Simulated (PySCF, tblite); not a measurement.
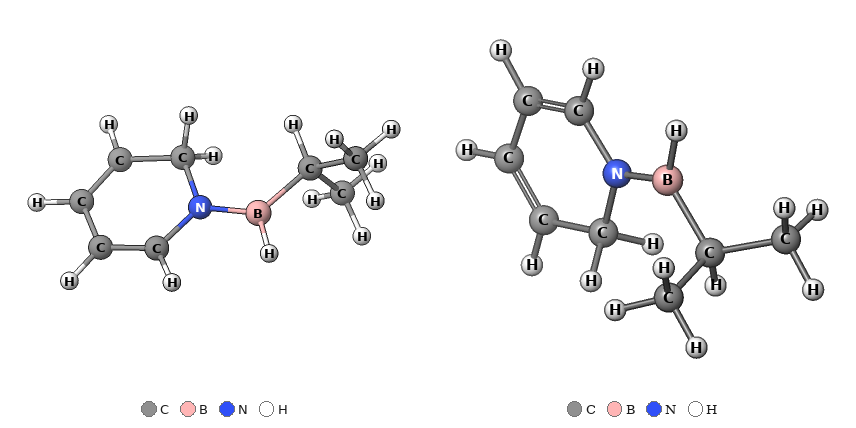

Two views of one molecule.

The geometry was computed by an optimisation with GFN2-xTB. A GFN2-xTB frequency run at this geometry shows a minimum.

> Give the formula.

C₈H₁₄BN, 24 atoms: 8 carbon, 14 hydrogen, 1 boron and 1 nitrogen.

> Name some functional groups or characteristic bonds that it holds.

Among them: alkene, B–H bond.

> Count the bonded pairs by element.

13 C–H, 6 C–C, 2 C–N, 1 C–B, 1 B–N, 1 B–H.

> Describe its rings.

Independent rings (smallest set): 1 of 6 members.

More results for the same structure follow; atom numbers are the same in all pictures, views and colours differ.

### Symmetry

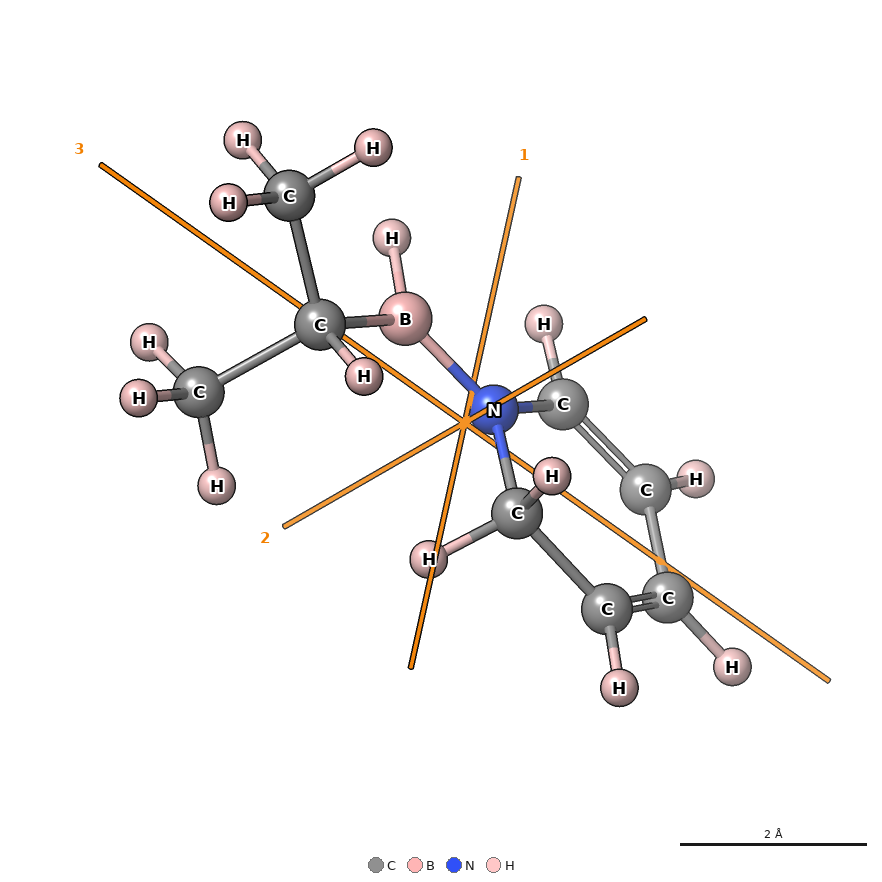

The three principal axes of inertia are drawn and numbered. Atoms fade into the background with distance from the viewer. A GFN2-xTB frequency run at this geometry shows a minimum. Masses are those of the most abundant isotopes; constants are for the rigid equilibrium geometry.

> Which line is the a axis (least moment of inertia), which b and which c?

a is line 3, b is line 1, c is line 2; the moments are 159, 733, 803 u Å².

> What kind of rotor is it, and what are its rotational constants in GHz?

An asymmetric top (C1): A = 3.17, B = 0.690, C = 0.630 GHz. Ray's parameter κ is −0.95, close to the prolate limit.

### NMR shielding

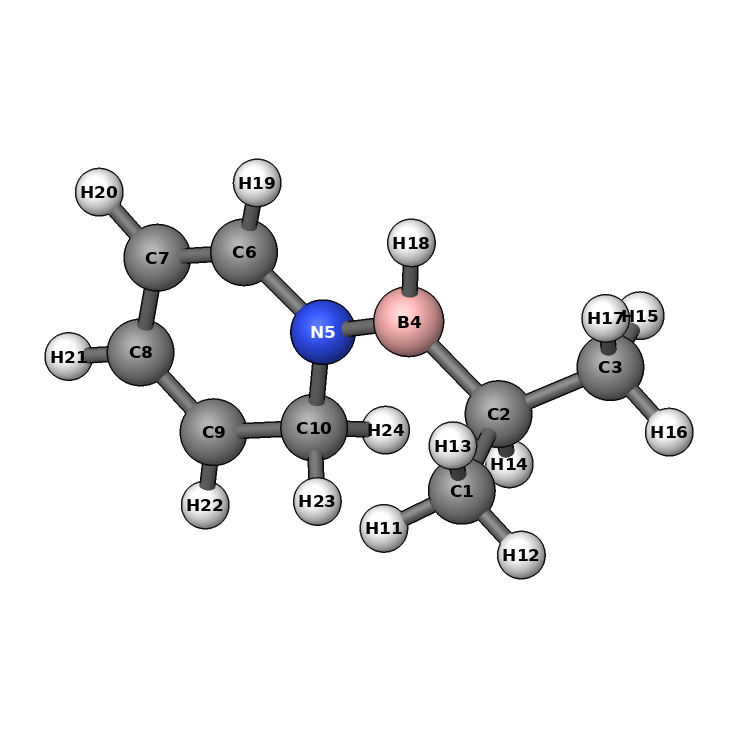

A GFN2-xTB frequency run at this geometry shows a minimum. Method: GIAO PBE0/pcSseg-1 NMR shielding, non-relativistic, gas phase (PySCF 2.14.0). Principal shieldings σ11 ≤ σ22 ≤ σ33, span Ω = σ33 − σ11, skew κ = 3(σiso − σ22)/Ω.

Give the shielding tensors of the B atoms.

```json
{"atom": "B4", "σ11": "14.5", "σ22": "48.1", "σ33": "97.9", "σiso": "53.5", "Ω": "83.4", "κ": "0.20"}
```

Shieldings and span in ppm.

### Electronic properties

A GFN2-xTB frequency run at this geometry shows a minimum. Level of theory: PBE0/pcSseg-1, gas phase (PySCF 2.14.0).

> Estimate the LUMO energy (Kohn–Sham orbital).

−0.92 eV.

> Give the HOMO energy (Kohn–Sham orbital) at this level.

−5.62 eV.

> What is the dipole moment?

0.99 D.

### Ring current

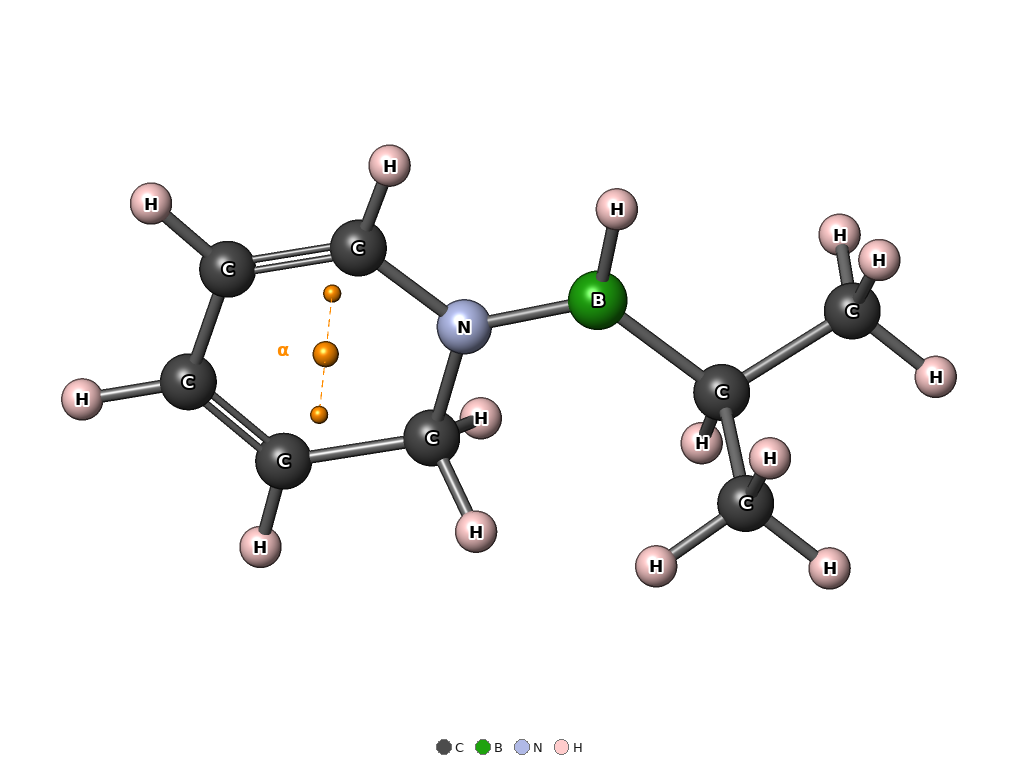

The small points mark where nucleus-independent chemical shifts (NICS) were computed: at the centre of each lettered ring and 1 Å above and below it. A GFN2-xTB frequency run at this geometry shows a minimum. Method: GIAO PBE0/pcSseg-1 NMR shielding, non-relativistic, gas phase (PySCF 2.14.0).

Give NICS(0), NICS(1) and the out-of-plane component NICS(1)zz for each ring (means of the two sides).

```csv
ring,members,NICS(0),NICS(1),NICS(1)zz
α,C5N,6.5,3.1,13.2
```

Values in ppm.

> What do the values say about the ring currents?

Ring α: paratropic, as in an antiaromatic ring. NICS is one index among several.

The geometry is semi-empirical. Around B such bond lengths and angles can be off by a tenth of an ångström or more and by several degrees, and values that hang on the shape move with them.

Wall time with 24 atoms in the input: PBE0/pcSseg-1 NMR shielding in PySCF, 2 min, on one thread of Arm Neoverse N1. Time covers all that its run computed. The hosts were shared with other jobs, which can slow a run.
